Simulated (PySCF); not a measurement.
**C₆H₁₀F₂O₂: density, localisation and related maps**

```yaml
atoms:
  - { symbol: C, position_ang: [-2.2083, -0.6121, 0.9388] }
  - { symbol: C, position_ang: [-0.9349, 0.1212, 0.5224] }
  - { symbol: C, position_ang: [-1.1411, 1.6342, 0.5007] }
  - { symbol: C, position_ang: [-0.5047, -0.3414, -0.8527] }
  - { symbol: O, position_ang: [0.3265, -1.4749, -0.9574] }
  - { symbol: C, position_ang: [0.8911, -0.2577, -1.2894] }
  - { symbol: O, position_ang: [1.8347, 0.2678, -0.4055] }
  - { symbol: C, position_ang: [2.9547, -0.4888, -0.2775] }
  - { symbol: F, position_ang: [3.7973, -0.2982, -1.3257] }
  - { symbol: F, position_ang: [3.6150, -0.0828, 0.8110] }
  - { symbol: H, position_ang: [-2.4911, -0.3247, 1.9480] }
  - { symbol: H, position_ang: [-3.0266, -0.3639, 0.2662] }
  - { symbol: H, position_ang: [-2.0512, -1.6874, 0.9130] }
  - { symbol: H, position_ang: [-0.1343, -0.1213, 1.2271] }
  - { symbol: H, position_ang: [-1.8906, 1.9054, -0.2398] }
  - { symbol: H, position_ang: [-1.4782, 1.9762, 1.4754] }
  - { symbol: H, position_ang: [-0.2090, 2.1369, 0.2571] }
  - { symbol: H, position_ang: [-1.2670, -0.2802, -1.6269] }
  - { symbol: H, position_ang: [1.1563, -0.1244, -2.3367] }
  - { symbol: H, position_ang: [2.7562, -1.5735, -0.2021] }
```

Geometry: GFN2-xTB.

These are results of PBE0/pcSseg-1, SCF density, gas phase, non-relativistic in PySCF, not measurements.

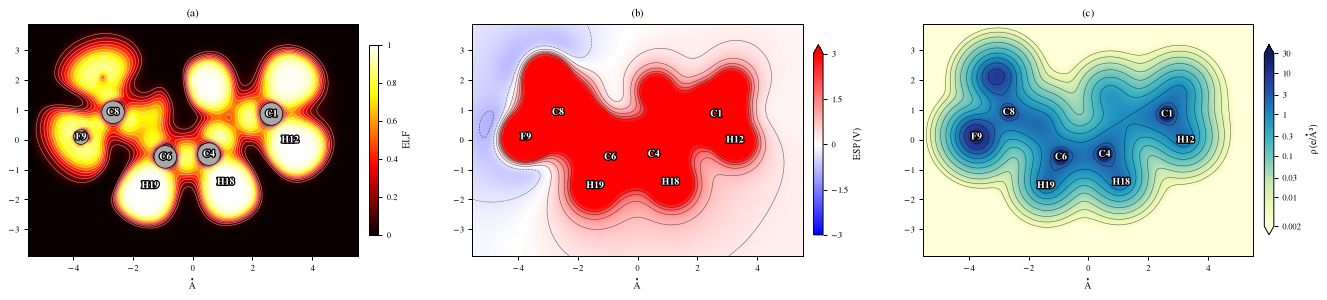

Figure 1. (a) electron localisation function; (b) electrostatic potential; (c) electron density on the plane of atoms C6, C4 and H18. Grey discs cover the atomic cores in the ELF map.

Q: Interpret the plot.

A: The section cuts through C, F and H sites. C–F (1.36 Å): ρ at the midpoint is about 2.3 e/Å³, with its minimum of 1.8 e/Å³ about 0.5 Å from C; the ELF peaks at about 0.85 between the atoms; a shared but strongly polarised pair. C–C (1.46 Å): ρ at the midpoint is about 1.7 e/Å³; the ELF peaks at about 0.90 between the atoms; a shared electron pair. C–H (1.09 Å): ρ at the midpoint is about 2 e/Å³; the ELF climbs to about 1 towards the hydrogen, as it does in any bond to H; a covalent bond by its length. The ELF also peaks beside F9 and F10, away from the bonds: lone-pair regions. In this plane, outside the dense part of the molecule, the potential is most negative (−0.9 V) near F9.

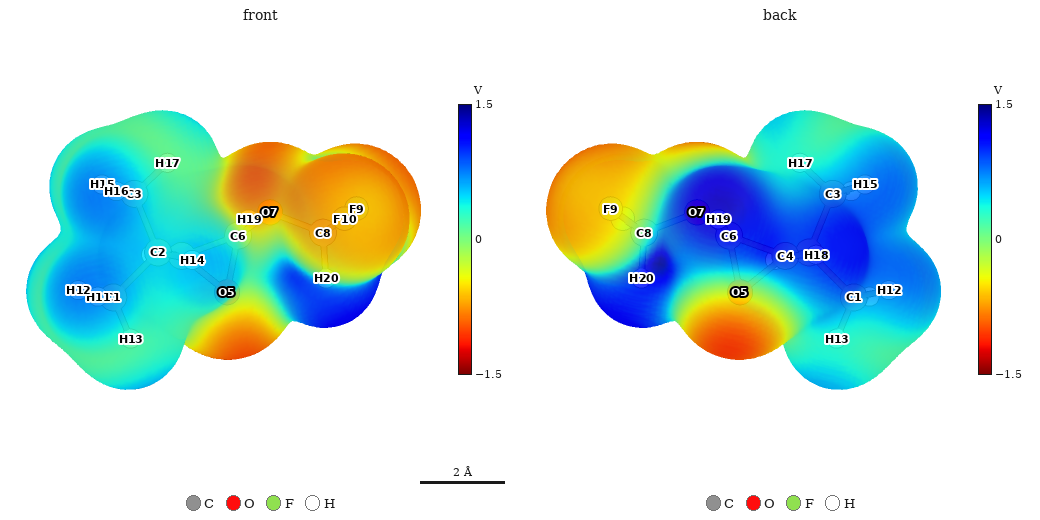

Figure 2. The electrostatic potential painted on the density surface at 0.002 e/bohr³, seen from the front and from behind; red is negative and blue positive.

Q: Where is the surface potential most negative and most positive?

A: The most negative region (about −1.0 V) lies over O5, the most positive (about +1.2 V) over C6, C8, H19 and H20. O5 is a likely acceptor of a hydrogen bond.

The PBE0/pcSseg-1 NMR shielding run behind this (20 atoms in its input) needed 54 s (wall time) on one thread of Arm Neoverse V1, with a peak memory of 1 GiB. The host was shared with other jobs, which can slow a run.
